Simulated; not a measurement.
# Ca2Zn: one candidate structure

Aim: relax Ca2Zn from this start, YCd2 type (P-3m1, No. 164), and see where it ends.

Computed with an electronic-structure code (DFT PBE, scalar-relativistic, plane waves, PAW, unless a step's input says otherwise).

## 1. The structure to begin with

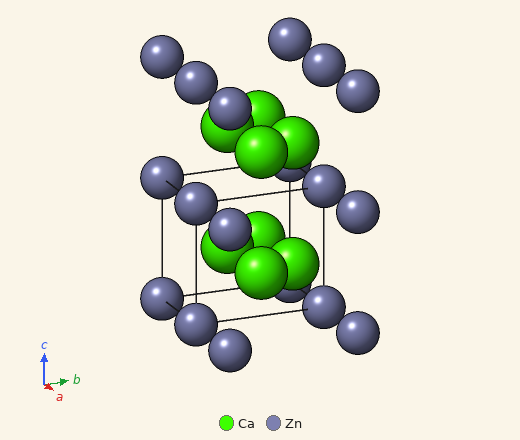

Start, viewed slightly off an axis; calcium green, zinc blue. 2×1×2 cells are drawn. Atoms on the faces are drawn again on the opposite ones.

Coordinates:

```cif
data_structure
_symmetry_space_group_name_H-M 'P 1'
_symmetry_Int_Tables_number 1
_cell_length_a 5.5878
_cell_length_b 5.5878
_cell_length_c 4.0071
_cell_angle_alpha 90.000
_cell_angle_beta 90.000
_cell_angle_gamma 120.000
_cell_volume 108.35
loop_
_atom_site_label
_atom_site_type_symbol
_atom_site_fract_x
_atom_site_fract_y
_atom_site_fract_z
_atom_site_occupancy
Ca1 Ca 0.33333 0.66667 0.47830 1
Ca2 Ca 0.66667 0.33333 0.52170 1
Zn1 Zn 0.00000 0.00000 0.00000 1
```

## 2. A first look at the start

input.yaml reads:

```yaml
crystal:
  lattice:
    - [5.587762913, 0.0, 0.0]
    - [-2.7938814565, 4.839144633, 0.0]
    - [0.0, 0.0, 4.0071182005]
  atoms:
    - { symbol: Ca, position: [0.3333333333, 0.6666666667, 0.4783] }
    - { symbol: Ca, position: [0.6666666667, 0.3333333333, 0.5217] }
    - { symbol: Zn, position: [0.0, 0.0, 0.0] }
basis:
  ecutwfc: 420
kpoints:
  mp_grid: { grid: [6, 6, 4] }
hamiltonian:
  xc: pbe
scf:
  occupations: { method: gaussian, width: 0.1 }
  lower_state_search: "off"
output:
  forces: true
  stress: true
  eigenvalues: true
```

On the command line:

```console
> dft run input.yaml --threads 1 --pin off --max-ram 2560MiB --backend cpu --events-out ev --progress --plain --runs-dir out
```

Output, cut to the lines that bear on the results:

```text
Warning: RAYON_NUM_THREADS=1 ignored (pool sized by the plan → 1); use --threads N
[...]
Pseudopotentials: kind: paw
Pseudopotential: Ca, paw, valence charge 10, recommended cutoff 420 eV (normal), Ca.paw
Pseudopotential: Zn, paw, valence charge 12, recommended cutoff 420 eV (normal), Zn.paw
Functional definition: PBE
[...]
Crystal: 3 atoms, lattice volume = 108.352 Å³
Basis set: ecut = 420 eV, 2137 PW (Γ), exchange–correlation on 80×80×54 points (8 copies of the dense FFT grid, shifted against one another)
Bands: 20, of which v1, the nominal top of the filled ones, is band 16 counted from 1 (15 counted from 0)
Symmetry: 12 space group operations
Space group: P-3m1 (ITA 164), of the structure as read, at distance tolerance 4.8e-5 Å
[...]
E sigma→0 (E₀):  -6951.689453 eV
Entropy (-TS):   -0.026017 eV (-8.672 meV/atom)
Fermi energy:    5.128532 eV
[...]
--- Forces (eV/Å), atoms counted from 1 ---
  atom   1  Ca     0.00000000     0.00000000    -0.17997505
  atom   2  Ca     0.00000000    -0.00000000     0.17997505
  atom   3  Zn    -0.00000000     0.00000000     0.00000000
[...]
--- Stress (GPa, compression-positive) ---
        0.180607       0.000000      -0.000000
        0.000000       0.180607       0.000000
       -0.000000       0.000000      -8.036273
  P = ⅓ Tr σ = -2.5584 GPa (-25.584 kbar)
--- Band table (eV; the first three rows and the last of 24) ---
  k-point 0: bands = ["-37.2575", "-37.1858", "-18.4132", "-18.4132", "-18.1395", "-18.1274", "-18.1274", "-18.0719", "-1.6645", "-1.6143", "-1.6143", "-1.6014", "-1.6014", "-0.0208", "5.0991", "5.0991", "5.6590", "6.2704", "6.2704", "6.5447"]
[...]
```

Run time: 1.6 s. Hardware: 1 thread of Intel Xeon 6975P-C (Granite Rapids), shared host; peak memory 0.42 GiB.

Read-out: pressure -2.6 GPa, largest force 0.18 eV/Å, gap on this mesh none (metal). By this gap the next run takes a mesh of 12×12×12.

## 3. Relaxing cell and atoms

Edit input.yaml of step 2 so:

```diff
@@ -12,3 +12,3 @@
 kpoints:
-  mp_grid: { grid: [6, 6, 4] }
+  mp_grid: { grid: [12, 12, 12] }
 hamiltonian:
@@ -17,3 +17,2 @@
   occupations: { method: gaussian, width: 0.1 }
-  lower_state_search: "off"
 output:
@@ -22 +21,6 @@
   eigenvalues: true
+relax:
+  adjacent_minimum: "off"
+  f_tol: 0.01
+  max_steps: 80
+  cell: { stress_tol: 0.05 }
```

On the command line:

```console
> dft run input.yaml --threads 1 --pin off --max-ram 2560MiB --backend cpu --events-out ev --progress --plain --runs-dir out
```

Output:

```text
Warning: RAYON_NUM_THREADS=1 ignored (pool sized by the plan → 1); use --threads N
Engine: dft, x86_64-unknown-linux-gnu
[... 4 set-up lines as earlier in the session ...]
  parameter kappa = 0.804
  parameter beta = 0.06672455060314922
  exchange = pbe_x(kappa = kappa, mu = beta*pi^2/3)
  correlation = pbe_c(beta = beta)
Crystal: 3 atoms, lattice volume = 108.352 Å³
Basis set: ecut = 420 eV, 2137 PW (Γ), exchange–correlation on 80×80×54 points (8 copies of the dense FFT grid, shifted against one another)
Bands: 20, of which v1, the nominal top of the filled ones, is band 16 counted from 1 (15 counted from 0)
[... 2 set-up lines as earlier in the session ...]
k-points: 193 of 1728
Non-local potential: Ca, projectors of the file, l = 0: 3, l = 1: 2, l = 2: 2
Non-local potential: Zn, projectors of the file, l = 0: 2, l = 1: 2, l = 2: 3, l = 3: 1
PAW form: soft (Blöchl's): semilocal exchange-correlation on the pseudo side does not see the compensation charge
PAW one-centre angular grid: Ca, 110 points (default); XC on 64 Gauss nodes
PAW one-centre angular grid: Zn, 590 points (default); XC on 64 Gauss nodes
Initial density: superposition of atomic densities (neutral atoms: chi_scale 0, normalization atom), corrected by the library's trained network
Initial wavefunctions: pseudopotential atomic-orbital guess
Functional: x = pbe(κ = 0.804, μ = 0.2195149727645171), c = pbe(β = 0.06672455060314922)
SCF iter   1: F=—  HF=-6951.760572 eV  |F-HF|=—  |Δ(HF+E_count)|=         —  Δρ=1.56e-3  dr2=5.90e-3  ethr=1.77e-3  ⟨swp⟩=7.0  Hψ=20517  notcnv=0
preconditioner: auto → Kerker (q_TF=auto, 2.226 Å⁻¹)  [metal: Δε(μ)=0.006 eV  Ē_g=5.906 eV  σ=0.100 eV  W_gap=0.04  n_scr=20 (ndim 8)  ℏωp=14.3 eV  f_vac=0.000  D(μ)=3.15/eV (n_scr^D=26)]
SCF iter   2: F=—  HF=-6951.760740 eV  |F-HF|=—  |Δ(HF+E_count)|=   1.68e-4  Δρ=8.95e-4  dr2=1.51e-3  ethr=1.85e-5  ⟨swp⟩=2.9  Hψ=7369  notcnv=0
SCF iter   3: F=—  HF=-6951.760637 eV  |F-HF|=—  |Δ(HF+E_count)|=   1.03e-4  Δρ=6.07e-4  dr2=5.11e-4  ethr=4.71e-6  ⟨swp⟩=2.0  Hψ=5385  notcnv=0
SCF iter   4: F=—  HF=-6951.760451 eV  |F-HF|=—  |Δ(HF+E_count)|=   1.87e-4  Δρ=1.62e-4  dr2=5.59e-5  ethr=1.60e-6  ⟨swp⟩=2.0  Hψ=5370  notcnv=0
SCF iter   5: F=—  HF=-6951.760426 eV  |F-HF|=—  |Δ(HF+E_count)|=   2.48e-5  Δρ=6.06e-5  dr2=7.91e-6  ethr=1.75e-7  ⟨swp⟩=2.0  Hψ=5393  notcnv=0
SCF iter   6: F=—  HF=-6951.760425 eV  |F-HF|=—  |Δ(HF+E_count)|=   1.02e-6  Δρ=1.30e-5  dr2=3.99e-7  ethr=2.47e-8  ⟨swp⟩=2.3  Hψ=4911  notcnv=0
SCF iter   7: F=-6951.760425 eV  HF=-6951.760425 eV  |F-HF|=2.45e-8  |Δ(HF+E_count)|=   1.30e-8  Δρ=6.34e-6  dr2=4.60e-8  ethr=3.13e-10  ⟨swp⟩=5.5  Hψ=18014  notcnv=0
SCF 1 converged in 7 iterations: F = -6951.760425 eV  dr2 = 4.60e-8
relax step   1: F+E_penalty+E_count = -6951.76042477 eV  Δ(F+E_penalty+E_count) = +0.000e0 eV  max|allowed force component| = 1.748e-1 eV/Å  Δτ_max = 0.0000 Å  P = -2.686 GPa  Ω = 108.352 Å³  (7 SCF iters, dr2 threshold 1.00e-7 eV, accepted)
Crystal: 3 atoms, lattice volume = 103.120 Å³
Basis set: ecut = 420 eV, 2053 PW (Γ), exchange–correlation on 80×80×54 points (8 copies of the dense FFT grid, shifted against one another)
Initial density: handed on by an earlier stage of this run
Initial wavefunctions: those handed on with the density
iter 1 solved again at ethr=9.61e-5 eV; its pass at ethr=3.10e-3 eV (dr2=3.08e-2 eV) is discarded
SCF iter   1: F=—  HF=-6952.005623 eV  |F-HF|=—  |Δ(HF+E_count)|=         —  Δρ=3.45e-3  dr2=3.14e-2  ethr=9.61e-5  ⟨swp⟩=1.6  Hψ=29660  notcnv=0
preconditioner: auto → Kerker (q_TF=auto, 2.245 Å⁻¹)  [metal: Δε(μ)=0.003 eV  Ē_g=5.754 eV  σ=0.100 eV  W_gap=0.02  n_scr=20 (ndim 8)  ℏωp=14.6 eV  f_vac=0.000  D(μ)=3.29/eV (n_scr^D=26)]
SCF iter   2: F=—  HF=-6952.000405 eV  |F-HF|=—  |Δ(HF+E_count)|=   5.22e-3  Δρ=1.99e-3  dr2=1.08e-2  ethr=9.61e-5  ⟨swp⟩=2.0  Hψ=5049  notcnv=0
SCF iter   3: F=—  HF=-6951.998623 eV  |F-HF|=—  |Δ(HF+E_count)|=   1.78e-3  Δρ=1.68e-3  dr2=4.05e-3  ethr=3.39e-5  ⟨swp⟩=2.0  Hψ=5321  notcnv=0
SCF iter   4: F=—  HF=-6951.997185 eV  |F-HF|=—  |Δ(HF+E_count)|=   1.44e-3  Δρ=3.24e-4  dr2=1.58e-4  ethr=1.27e-5  ⟨swp⟩=2.0  Hψ=6754  notcnv=0  defer=1
SCF iter   5: F=—  HF=-6951.997176 eV  |F-HF|=—  |Δ(HF+E_count)|=   9.13e-6  Δρ=7.45e-5  dr2=1.32e-5  ethr=4.93e-7  ⟨swp⟩=2.6  Hψ=6516  notcnv=0  defer=1
SCF iter   6: F=—  HF=-6951.997175 eV  |F-HF|=—  |Δ(HF+E_count)|=   1.53e-6  Δρ=2.98e-5  dr2=7.00e-7  ethr=4.13e-8  ⟨swp⟩=2.0  Hψ=5601  notcnv=0  defer=1
SCF iter   7: F=-6951.997175 eV  HF=-6951.997175 eV  |F-HF|=1.49e-8  |Δ(HF+E_count)|=   2.49e-7  Δρ=5.96e-6  dr2=3.90e-8  ethr=9.37e-10  ⟨swp⟩=7.7  Hψ=23421  notcnv=0
SCF 2 converged in 7 iterations: F = -6951.997175 eV  dr2 = 3.90e-8
relax step   2: F+E_penalty+E_count = -6951.99717475 eV  Δ(F+E_penalty+E_count) = -2.367e-1 eV  max|allowed force component| = 2.270e-1 eV/Å  Δτ_max = 0.0432 Å  P = -2.566 GPa  Ω = 103.120 Å³  energy of the carried Pulay correction = +4.992e-4 eV  (7 SCF iters, dr2 threshold 3.00e-7 eV, accepted)
Crystal: 3 atoms, lattice volume = 96.648 Å³
Basis set: ecut = 420 eV, 1849 PW (Γ), exchange–correlation on 80×80×54 points (8 copies of the dense FFT grid, shifted against one another)
iter 1 solved again at ethr=1.18e-4 eV; its pass at ethr=3.10e-3 eV (dr2=3.79e-2 eV) is discarded
SCF iter   1: F=—  HF=-6952.223704 eV  |F-HF|=—  |Δ(HF+E_count)|=         —  Δρ=4.29e-3  dr2=3.75e-2  ethr=1.18e-4  ⟨swp⟩=2.0  Hψ=33551  notcnv=0
preconditioner: auto → Kerker (q_TF=auto, 2.269 Å⁻¹)  [metal: Δε(μ)=0.008 eV  Ē_g=5.777 eV  σ=0.100 eV  W_gap=0.04  n_scr=26 (ndim 8)  ℏωp=15.1 eV  f_vac=0.000  D(μ)=2.88/eV (n_scr^D=26)]
SCF iter   2: F=—  HF=-6952.216866 eV  |F-HF|=—  |Δ(HF+E_count)|=   6.84e-3  Δρ=2.17e-3  dr2=1.13e-2  ethr=1.17e-4  ⟨swp⟩=2.0  Hψ=5310  notcnv=0
SCF iter   3: F=—  HF=-6952.214737 eV  |F-HF|=—  |Δ(HF+E_count)|=   2.13e-3  Δρ=1.44e-3  dr2=3.91e-3  ethr=3.52e-5  ⟨swp⟩=2.0  Hψ=6837  notcnv=0
SCF iter   4: F=—  HF=-6952.213647 eV  |F-HF|=—  |Δ(HF+E_count)|=   1.09e-3  Δρ=4.06e-4  dr2=1.93e-4  ethr=1.22e-5  ⟨swp⟩=2.0  Hψ=5488  notcnv=0
SCF iter   5: F=—  HF=-6952.213665 eV  |F-HF|=—  |Δ(HF+E_count)|=   1.76e-5  Δρ=1.55e-4  dr2=3.00e-5  ethr=6.03e-7  ⟨swp⟩=2.1  Hψ=6572  notcnv=0
SCF iter   6: F=—  HF=-6952.213657 eV  |F-HF|=—  |Δ(HF+E_count)|=   7.54e-6  Δρ=7.53e-5  dr2=2.98e-6  ethr=9.39e-8  ⟨swp⟩=2.5  Hψ=7658  notcnv=0
SCF iter   7: F=—  HF=-6952.213657 eV  |F-HF|=—  |Δ(HF+E_count)|=   2.85e-8  Δρ=3.73e-5  dr2=7.89e-7  ethr=9.31e-9  ⟨swp⟩=2.2  Hψ=6125  notcnv=0
SCF iter   8: F=-6952.213657 eV  HF=-6952.213657 eV  |F-HF|=1.06e-9  |Δ(HF+E_count)|=   6.14e-8  Δρ=2.90e-6  dr2=1.11e-8  ethr=9.37e-10  ⟨swp⟩=8.7  Hψ=24260  notcnv=0
SCF 3 converged in 8 iterations: F = -6952.213657 eV  dr2 = 1.11e-8
relax step   3: F+E_penalty+E_count = -6952.21365735 eV  Δ(F+E_penalty+E_count) = -2.165e-1 eV  max|allowed force component| = 2.782e-1 eV/Å  Δτ_max = 0.0716 Å  P = -2.020 GPa  Ω = 96.648 Å³  energy of the carried Pulay correction = +1.152e-3 eV  (8 SCF iters, dr2 threshold 3.00e-7 eV, accepted)
[... from here on, the SCF cycles and remarks between the steps are left out ...]
relax step   4: F+E_penalty+E_count = -6952.38897739 eV  Δ(F+E_penalty+E_count) = -1.753e-1 eV  max|allowed force component| = 2.934e-1 eV/Å  Δτ_max = 0.1557 Å  P = -0.721 GPa  Ω = 89.241 Å³  energy of the carried Pulay correction = +1.952e-3 eV  (8 SCF iters, dr2 threshold 3.00e-7 eV, accepted)
relax step   5: F+E_penalty+E_count = -6952.49154126 eV  Δ(F+E_penalty+E_count) = -1.026e-1 eV  max|allowed force component| = 2.624e-1 eV/Å  Δτ_max = 0.1954 Å  P = +0.458 GPa  Ω = 86.345 Å³  energy of the carried Pulay correction = +2.281e-3 eV  (6 SCF iters, dr2 threshold 3.00e-7 eV, accepted)
relax step   6: F+E_penalty+E_count = -6952.60111530 eV  Δ(F+E_penalty+E_count) = -1.096e-1 eV  max|allowed force component| = 1.658e-1 eV/Å  Δτ_max = 0.1955 Å  P = +1.124 GPa  Ω = 86.994 Å³  energy of the carried Pulay correction = +2.207e-3 eV  (7 SCF iters, dr2 threshold 3.00e-7 eV, accepted)
relax step   7: F+E_penalty+E_count = -6952.70015379 eV  Δ(F+E_penalty+E_count) = -9.904e-2 eV  max|allowed force component| = 8.408e-2 eV/Å  Δτ_max = 0.1927 Å  P = +0.953 GPa  Ω = 90.554 Å³  energy of the carried Pulay correction = +1.806e-3 eV  (7 SCF iters, dr2 threshold 3.00e-7 eV, accepted)
relax step   8: F+E_penalty+E_count = -6952.74832919 eV  Δ(F+E_penalty+E_count) = -4.818e-2 eV  max|allowed force component| = 9.584e-2 eV/Å  Δτ_max = 0.0393 Å  P = +0.009 GPa  Ω = 95.379 Å³  energy of the carried Pulay correction = +1.285e-3 eV  (7 SCF iters, dr2 threshold 3.00e-7 eV, accepted)
relax step   9: F+E_penalty+E_count = -6952.77831048 eV  Δ(F+E_penalty+E_count) = -2.998e-2 eV  max|allowed force component| = 8.811e-2 eV/Å  Δτ_max = 0.0478 Å  P = -0.062 GPa  Ω = 95.570 Å³  energy of the carried Pulay correction = +1.265e-3 eV  (7 SCF iters, dr2 threshold 3.00e-7 eV, accepted)
relax step  10: F+E_penalty+E_count = -6952.78106249 eV  Δ(F+E_penalty+E_count) = -2.752e-3 eV  max|allowed force component| = 1.027e-1 eV/Å  Δτ_max = 0.0547 Å  P = +0.210 GPa  Ω = 95.905 Å³  energy of the carried Pulay correction = +1.230e-3 eV  (7 SCF iters, dr2 threshold 3.00e-7 eV, accepted)
relax step  11: F+E_penalty+E_count = -6952.78381607 eV  Δ(F+E_penalty+E_count) = -2.754e-3 eV  max|allowed force component| = 9.183e-4 eV/Å  Δτ_max = 0.0237 Å  P = -0.035 GPa  Ω = 96.418 Å³  energy of the carried Pulay correction = +1.176e-3 eV  (6 SCF iters, dr2 threshold 3.00e-7 eV, accepted)
relax step  12: F+E_penalty+E_count = -6952.78388263 eV  Δ(F+E_penalty+E_count) = -6.656e-5 eV  max|allowed force component| = 2.212e-4 eV/Å  Δτ_max = 0.0006 Å  P = -0.001 GPa  Ω = 96.232 Å³  energy of the carried Pulay correction = +1.195e-3 eV  (6 SCF iters, dr2 threshold 8.70e-9 eV, accepted)
Basis set: ecut = 420 eV, 1867 PW (Γ), exchange–correlation on 72×72×60 points (8 copies of the dense FFT grid, shifted against one another)
Initial wavefunctions: pseudopotential atomic-orbital guess (no wavefunctions were taken with the density)
iter 1 solved again at ethr=3.22e-8 eV; its pass at ethr=3.10e-3 eV (dr2=1.03e-5 eV) is discarded
SCF iter   1: F=—  HF=-6952.782799 eV  |F-HF|=—  |Δ(HF+E_count)|=         —  Δρ=1.72e-4  dr2=3.36e-6  ethr=3.22e-8  ⟨swp⟩=3.2  Hψ=32497  notcnv=0
preconditioner: auto → Kerker (q_TF=auto, 2.271 Å⁻¹)  [metal: Δε(μ)=0.005 eV  Ē_g=6.335 eV  σ=0.100 eV  W_gap=0.03  n_scr=20 (ndim 8)  ℏωp=15.1 eV  f_vac=0.000  D(μ)=2.90/eV (n_scr^D=20)]
SCF iter   2: F=—  HF=-6952.782919 eV  |F-HF|=—  |Δ(HF+E_count)|=   1.20e-4  Δρ=1.55e-4  dr2=9.52e-6  ethr=1.05e-8  ⟨swp⟩=2.0  Hψ=5391  notcnv=0
SCF iter   3: F=—  HF=-6952.782950 eV  |F-HF|=—  |Δ(HF+E_count)|=   3.02e-5  Δρ=4.03e-5  dr2=2.83e-7  ethr=1.05e-8  ⟨swp⟩=2.0  Hψ=5143  notcnv=0
SCF iter   4: F=—  HF=-6952.782956 eV  |F-HF|=—  |Δ(HF+E_count)|=   6.35e-6  Δρ=5.53e-6  dr2=1.22e-8  ethr=8.83e-10  ⟨swp⟩=2.0  Hψ=5386  notcnv=0
SCF iter   5: F=—  HF=-6952.782956 eV  |F-HF|=—  |Δ(HF+E_count)|=   7.79e-8  Δρ=1.42e-6  dr2=6.99e-10  ethr=3.81e-11  ⟨swp⟩=2.2  Hψ=5655  notcnv=0
SCF iter   6: F=—  HF=-6952.782956 eV  |F-HF|=—  |Δ(HF+E_count)|=   5.09e-9  Δρ=2.47e-7  dr2=9.91e-11  ethr=2.18e-12  ⟨swp⟩=2.0  Hψ=5312  notcnv=0
SCF iter   7: F=-6952.782956 eV  HF=-6952.782956 eV  |F-HF|=2.73e-12  |Δ(HF+E_count)|=  3.73e-11  Δρ=7.73e-8  dr2=1.26e-11  ethr=1.00e-12  ⟨swp⟩=5.5  Hψ=16731  notcnv=0
SCF 13 converged in 7 iterations: F = -6952.782956 eV  dr2 = 1.26e-11
relax step  13: F+E_penalty+E_count = -6952.78295607 eV  Δ(F+E_penalty+E_count) = +9.266e-4 eV  max|allowed force component| = 1.558e-4 eV/Å  Δτ_max = 0.0000 Å  P = -0.007 GPa  Ω = 96.232 Å³  stress off target by 1.06e-2 GPa  SCF on the basis re-selected at this cell (its energy is not comparable with the rows above)  (7 SCF iters)
basis re-selected at this cell: Δ(F+E_penalty+E_count) = +9.266e-4 eV, ΔP = -0.006 GPa vs the last step (what re-selecting the basis moved, of the pressure what is left beyond the Pulay correction that the steps carried, after the strain that the cell walked since its last selection, with what the two solves' SCF thresholds leave and, on support functions, any second-order correction that the steps lacked; it is no measure of the basis error at this ecutwfc). The dense FFT grid was sized anew with the basis: this SCF ran on 36×36×30 points, the steps before it on 40×40×27, so part of this shift can come from that change (see relax.cell in the input reference). This SCF's stress stands 1.06e-2 GPa from its target on what of the cell is left free (relax.cell.stress_tol is 5.00e-2 GPa) and its largest allowed force component is 1.56e-4 eV/Å (relax.f_tol is 1.00e-2 eV/Å): within both
SCF converged after 7 iterations
Free energy (F): -6952.782956 eV
Harris-Foulkes:  -6952.782956 eV  (|F-HF|=2.73e-12)
Internal energy: -6952.768477 eV  (E = F + TS)
E sigma→0 (E₀):  -6952.775717 eV
Entropy (-TS):   -0.014479 eV (-4.826 meV/atom)
Fermi energy:    5.933270 eV
--- Per-component energies (eV) ---
  E_band       = -331.382148
  E_kinetic    = 683.147327
  E_local      = -3577.787705  (includes V_loc(G=0)·N_el)
  E_nonlocal   = 737.424429
  E_hartree    = 1368.544917
  E_xc         = -409.580184
  E_vxc        = -391.321619  (∫ρ·V_xc dr)
  E_paw        = -3540.823561  (= ΣΔE_a)
  E_vpaw       = -519.934116  (= ΣTr[D̂ρ^β])
  E_aug_tail   = -0.000368  (compensation charges beyond the density's cutoff)
  E_ewald      = -2213.693333
  E_smearing   = -0.014479  (= −TS)
  E_closure    = -0.000000  (closes the sum)
  Σ components = -6952.782956   (vs F -6952.782956, Δ=0.00e0)
--- Forces (eV/Å), atoms counted from 1 ---
  atom   1  Ca    -0.00000000     0.00000000     0.00015580
  atom   2  Ca    -0.00000000     0.00000000    -0.00015580
  atom   3  Zn     0.00000000    -0.00000000     0.00000000
  max |Σ_I F_I| component: 9.25e-18 eV/Å
--- Stress (GPa, compression-positive) ---
       -0.005439      -0.000000       0.000000
       -0.000000      -0.005439       0.000000
        0.000000       0.000000      -0.010623
  P = ⅓ Tr σ = -0.0072 GPa (-0.072 kbar)
--- Band table (eV; the first three rows and the last of 193) ---
  k-point 0: bands = ["-35.8335", "-35.7979", "-16.8906", "-16.8906", "-16.8480", "-16.7695", "-16.7695", "-16.7348", "-0.9934", "-0.9934", "-0.9530", "-0.9257", "-0.9257", "0.4726", "5.9908", "5.9908", "6.0202", "7.1470", "7.8510", "7.8510"]
  k-point 1: bands = ["-35.8328", "-35.7984", "-16.8884", "-16.8884", "-16.8489", "-16.7713", "-16.7713", "-16.7396", "-0.9934", "-0.9934", "-0.9504", "-0.9275", "-0.9275", "0.5339", "5.9522", "6.0022", "6.0022", "7.2353", "7.7677", "7.7677"]
  k-point 2: bands = ["-35.8307", "-35.7997", "-16.8818", "-16.8818", "-16.8508", "-16.7765", "-16.7765", "-16.7530", "-0.9934", "-0.9934", "-0.9434", "-0.9325", "-0.9325", "0.7145", "5.7022", "6.0333", "6.0333", "7.4953", "7.5655", "7.5655"]
  k-point 192: bands = ["-35.8135", "-35.8135", "-16.9133", "-16.9133", "-16.8409", "-16.8195", "-16.7476", "-16.7476", "-0.9952", "-0.9952", "-0.9521", "-0.9521", "-0.9022", "2.7668", "5.2296", "5.3365", "5.3365", "6.3923", "6.3923", "8.1428"]
--- Relaxed structure (12 steps of the walk, 12 accepted, 1 SCFs on fresh bases) ---
  F+E_penalty+E_count = -6952.78295607 eV   max|allowed force component| = 1.558e-4 eV/Å   (the final SCF, on the basis selected at the relaxed cell)
  cell:  # Å, volume = 96.2318 Å³
    - [5.177797222740887, 1.9840416571548892e-33, -2.7953069522950227e-17]
    - [-2.5888986113704435, 4.484103930538122, 1.397653476147512e-17]
    - [-2.0045813573166806e-17, 4.4854236328887235e-34, 4.144747750960348]
  atoms:
    - { symbol: Ca, position: [0.3333333333333333, 0.6666666666666666, 0.2597161953738705] }
    - { symbol: Ca, position: [0.6666666666666666, 0.3333333333333333, 0.7402838046261295] }
    - { symbol: Zn, position: [3.1512986067728553e-34, -9.929015022787273e-35, -5.772139774532071e-19] }
```

Run time: 2.8 min. Hardware: 1 thread of Intel Xeon 6975P-C (Granite Rapids), shared host; peak memory 0.67 GiB.

Step by step:

| step | E - E(step 1) (eV/cell) | largest force component (eV/Å) | pressure (GPa) | volume (Å³) |
| --- | --- | --- | --- | --- |
| 1 | 0.0000 | 0.1748 | -2.69 | 108.35 |
| 2 | -0.2368 | 0.2270 | -2.57 | 103.12 |
| 3 | -0.4532 | 0.2782 | -2.02 | 96.65 |
| 4 | -0.6286 | 0.2934 | -0.72 | 89.24 |
| 5 | -0.7311 | 0.2624 | 0.46 | 86.34 |
| 6 | -0.8407 | 0.1658 | 1.12 | 86.99 |
| 7 | -0.9397 | 0.0841 | 0.95 | 90.55 |
| 8 | -0.9879 | 0.0958 | 0.01 | 95.38 |
| 9 | -1.0179 | 0.0881 | -0.06 | 95.57 |
| 10 | -1.0206 | 0.1027 | 0.21 | 95.91 |
| 11 | -1.0234 | 0.0009 | -0.04 | 96.42 |
| 12 | -1.0235 | 0.0002 | 0.00 | 96.23 |
| 13 | -1.0225 | 0.0002 | -0.01 | 96.23 |

Step 1 is the start. Step 13 repeats the geometry before it on a plane-wave basis chosen anew for that cell, so its energy need not be comparable with the rows above.

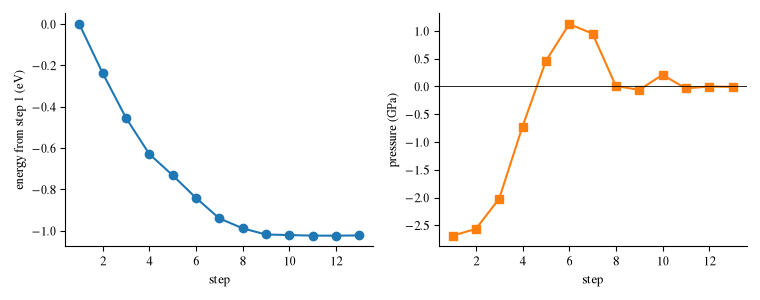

Energy and pressure along the relaxation.

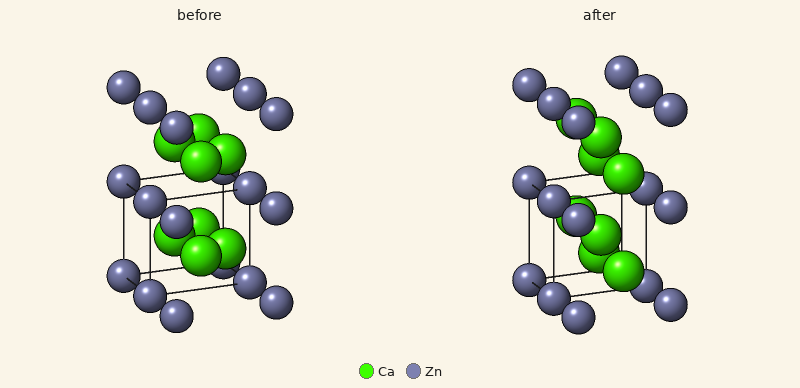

Before and after, at one scale.

|  | before | after | change |
| --- | --- | --- | --- |
| a (Å) | 5.588 | 5.178 | -7.3 % |
| b (Å) | 5.588 | 5.178 | -7.3 % |
| c (Å) | 4.007 | 4.145 | +3.4 % |
| volume (Å³/atom) | 36.12 | 32.08 | -11.2 % |
| shortest distance (Å) | 3.231 | 3.177 | -1.7 % |
| space group (0.01 Å) | P-3m1 | P-3m1 | same |

The run keeps the 12 symmetry operations of the start, so it could not have lowered the symmetry.

(Part 1 of 2 ends here.)
